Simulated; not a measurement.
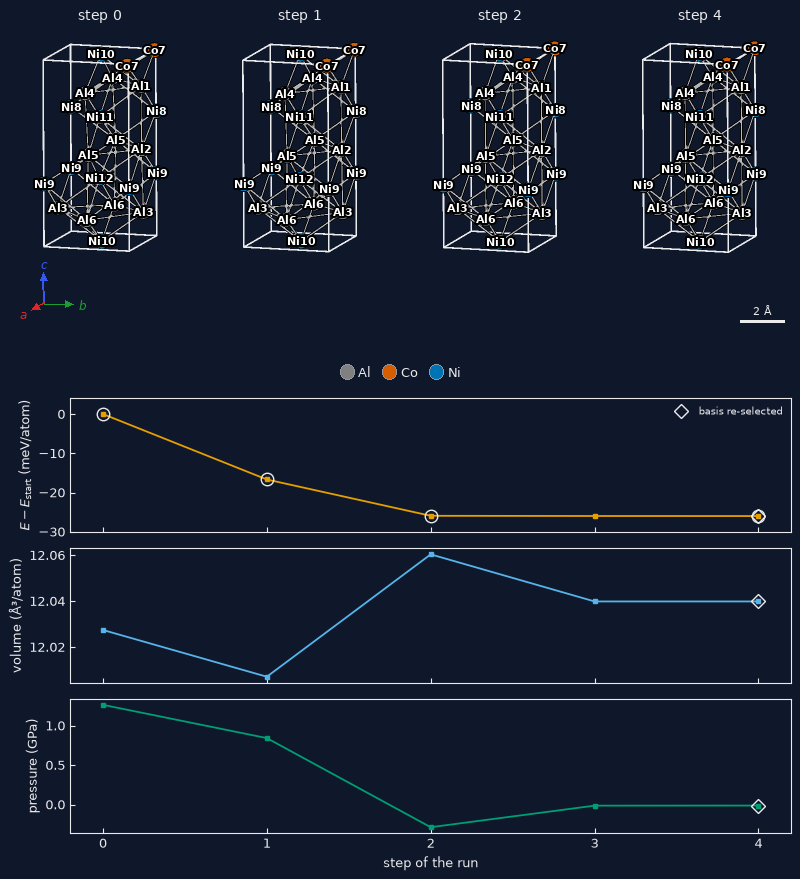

Frames of a relaxation of a crystal of Al$_{6}$CoNi$_{5}$ (a generated structure, set up in P1) (coarse preliminary run), marked on the history of the run. The picture is a ball-and-stick view of the cell of the calculation, reduced to other axes, seen slightly off an axis. Lengths and directions refer to the drawn axes.

Level of theory: DFT PBE, scalar-relativistic, plane waves, PAW.

Input file:
```yaml
crystal:
  lattice:
    - [4.1002544623, 0.003153291, 0.0166024265]
    - [0.003153291, 4.042828807, 0.0324530154]
    - [0.0354903436, 0.069373514, 8.7074778542]
  atoms:
    - { symbol: Al, position: [0.0114767622, 0.4990803162, 0.1577099713] }
    - { symbol: Al, position: [0.0154123882, 0.5086683917, 0.4979650807] }
    - { symbol: Al, position: [-0.0038948106, 0.5092448857, 0.8328180377] }
    - { symbol: Al, position: [0.508370033, -0.0057031651, 0.1659925212] }
    - { symbol: Al, position: [0.4723712848, 0.992157963, 0.4966093322] }
    - { symbol: Al, position: [0.4945594677, -0.0014086985, 0.8465300687] }
    - { symbol: Co, position: [0.0158056394, 0.0085432033, 0.0076902324] }
    - { symbol: Ni, position: [-0.0066991938, -0.0182056816, 0.3323071858] }
    - { symbol: Ni, position: [-0.0004353299, 0.0077963122, 0.6632941763] }
    - { symbol: Ni, position: [0.4860474117, 0.5045741549, -0.0001794013] }
    - { symbol: Ni, position: [0.499885899, 0.5013766039, 0.3353206846] }
    - { symbol: Ni, position: [0.5071004485, 0.4938757143, 0.6639421103] }
basis:
  ecutwfc: 420
kpoints:
  mp_grid: { grid: [6, 6, 4] }
hamiltonian:
  xc: pbe
scf:
  occupations: { method: gaussian, width: 0.2 }
  lower_state_search: "off"
output:
  forces: true
  stress: true
  eigenvalues: true
relax:
  adjacent_minimum: "off"
  f_tol: 0.025
  max_steps: 60
  cell: { stress_tol: 0.25 }
```

Run as
```bash
dft run input.yaml --threads 4 --pin off --max-ram 8192MiB --backend cpu --events-out ev --progress --plain --runs-dir out
```

> Describe the path.

Al5 moves most relative to the cell: 0.12 Å roughly along [−1 −3 0]. By element the largest moves are Al 0.12 Å, Co 0.10 Å, Ni 0.08 Å. The drawn cell changes as follows: a 4.043 → 4.067 Å (+0.6 %), b 4.100 → 4.067 Å (−0.8 %), c 8.708 → 8.735 Å (+0.3 %), α 89.5° → 90.0°, β 89.1° → 90.0°; the volume changes by +0.1 %. Near-neighbour distances that change, for instance: Al2–Al5 3.055 → 2.876 Å, Al2–Al5 (another image) 2.710 → 2.876 Å, Al2–Ni8 2.379 → 2.513 Å, Al5–Al6 3.050 → 2.927 Å. The space group (tolerance 0.01 Å) goes from P1 (No. 1) to P4/mmm (No. 123). After 3 accepted moves (4 points after the start) the energy has fallen by 26.0 meV per atom. Largest force component: 1 eV/Å at the start, 0.002 eV/Å at the end. Pressure: 1.26 GPa at the start and −0.01 GPa at the end. At 1 point the geometry stayed and the basis and grid were re-selected for the new cell (energy shift of less than 0.05 meV per atom at most each time). The run took 2.3 min on 4 threads of Intel(R) Xeon(R) Processor @ 2.70GHz, on a shared host, peak memory 1 GiB. Energy changes below include the shifts from bases selected anew. From step 0 to 1: Al5 moves most (0.06 Å), volume −0.2 %, energy −16.7 meV per atom. From step 1 to 2: Al5 moves most (0.06 Å), volume +0.4 %, energy −9.3 meV per atom. From step 2 to 4: volume −0.2 %, energy −0.1 meV per atom.

```csv
step,"E − E(0), meV/atom","largest force component, eV/Å","pressure, GPa","volume, Å³/atom",note
0,0.00,1.0182,1.26,12.027,
1,-16.68,0.5616,0.84,12.007,
2,-25.94,0.0188,-0.29,12.060,
3,-25.99,0.0020,-0.01,12.040,
4,-26.00,0.0020,-0.01,12.040,"same geometry, new basis"
```

Limits of the set-up: an element that often carries a moment was run without spin polarisation.
